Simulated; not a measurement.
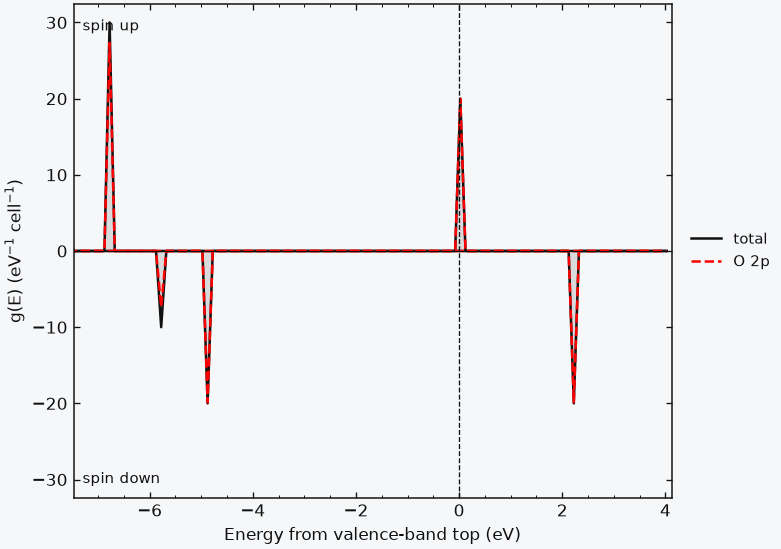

Density of states. Energies are counted from the top of the valence band. The partial curves are projected on Löwdin-orthogonalised atomic shells. Spin-down states are drawn negative.

System: O (molecule), 2 atoms in the cell, molecule type.

Method: DFT PBEsol, scalar-relativistic, plane waves, PAW, spin-polarised, one k point, Γ, 420 eV cutoff, Gaussian smearing of 0.01 eV.

Q: Is there a gap at the Fermi level, and how wide?

A: There is a gap; over the k points computed it is 2.25 eV.

Q: Which states form the top of the valence band?

A: By projected weight, the top eV of the valence band is O 2p almost alone.

Q: Is the cell magnetic? Give the net moment.

A: The two spin channels differ: the cell has a net moment of 2.0 μB, with spin up in the majority.

Timing: the run behind this (2 atoms in its input, 2 SCF iterations) took 4.5 s of wall time on 4 threads (processor not recorded). The program was a development build.
